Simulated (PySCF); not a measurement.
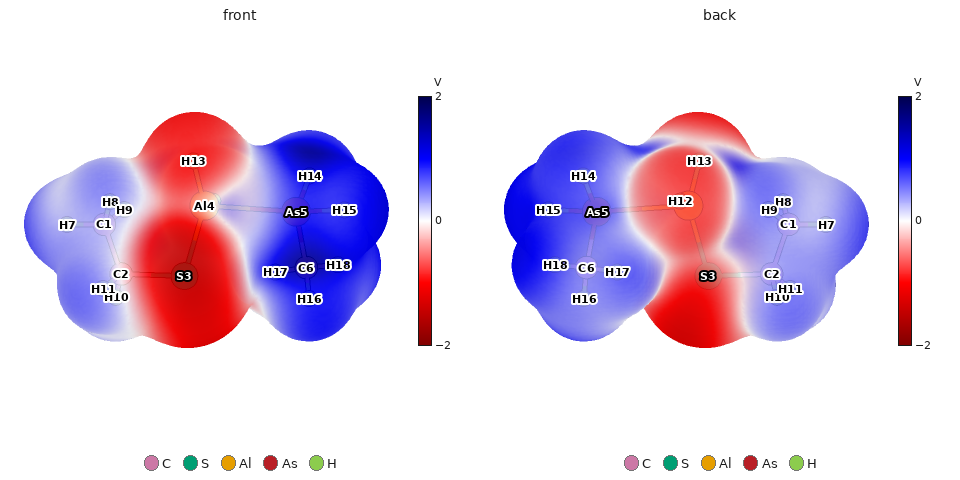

*C3H12AlAsS. The molecular electrostatic potential painted on the density surface at 0.002 e/bohr³, seen from the front and from behind; the colour scale runs from red (negative) to blue (positive).*

Geometry: GFN2-xTB.

All numbers below come from PySCF 2.14.0, CAM-B3LYP/def2-SVPD, SCF density, gas phase.

Input file:

```
{"job": {"kind": "uv", "xc": "CAM-B3LYP", "basis": "def2-SVPD", "nstates": 8, "ntriplets": 3}, "charge": 0, "multiplicity": 1}
C     -2.900933     0.123751    -0.253776
C     -2.387647    -1.222370     0.208518
S     -0.702238    -1.118331     0.941552
Al    -0.151820     0.884105     0.203580
As     2.356121     0.934792     0.958731
C      2.960738    -0.665077     0.007433
H     -3.890139     0.024612    -0.699861
H     -2.956093     0.817068     0.587949
H     -2.221581     0.554696    -1.000568
H     -2.333322    -1.931341    -0.616911
H     -3.028078    -1.638575     0.985665
H      0.359181     0.963515    -1.276513
H     -0.702962     2.157082     0.888151
H      2.848145     1.935740    -0.035042
H      3.581610     1.123856     1.808005
H      2.981240    -1.508011     0.700049
H      2.231888    -0.890855    -0.775260
H      3.947132    -0.538339    -0.437637
```

Command:

```sh
OMP_NUM_THREADS=1 python probes_run.py task.json out
```

Describe the electrostatic potential map.

The most negative region (about −1.4 V) lies over S3, the most positive (about +1.5 V) over As5.

What dipole moment does the calculation give?

Its dipole moment is 2.15 D.

Run time: the TDDFT CAM-B3LYP/def2-SVPD run behind this (18 atoms in its input) took 96 s of wall time on one thread of Arm Neoverse V1, with a peak memory of 1.2 GiB. The host was shared, so the time is rough.
